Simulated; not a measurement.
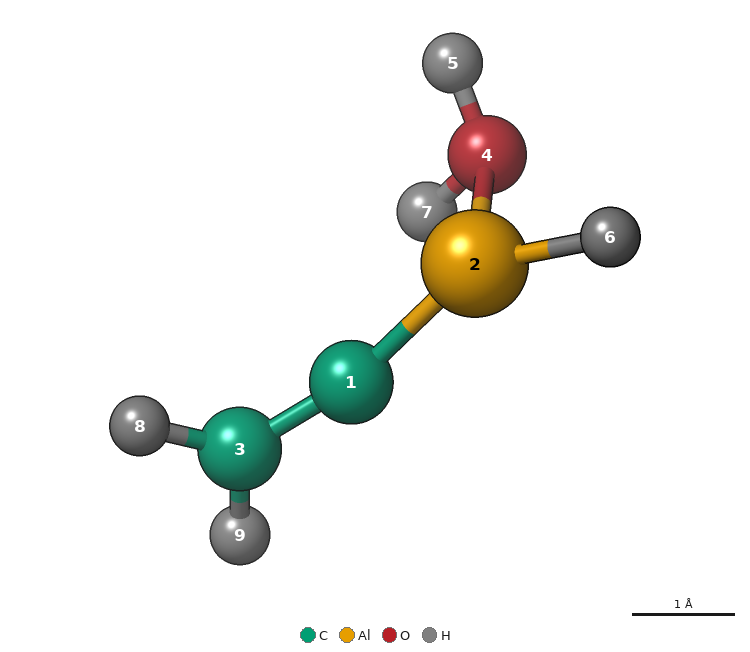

Atoms carry their numbers in the input. Computed geometry: PBE0-D4/def2-TZVP optimisation. No frequency run is at hand to confirm it as a minimum.

Which atoms are bonded, and how long are the bonds?

```
  bond  length (Å)
C1–Al2       1.794
 C1–C3       1.316
Al2–O4       1.995
Al2–H6       1.572
 C3–H8       1.094
 C3–H9       1.095
 O4–H5       0.963
 O4–H7       0.974
```

The PBE0-D4/def2-TZVP run behind this (9 atoms in its input) took 44 s of wall time on 2 threads of Intel Xeon Platinum 8488C. The host was shared with other jobs. The program was a development build.
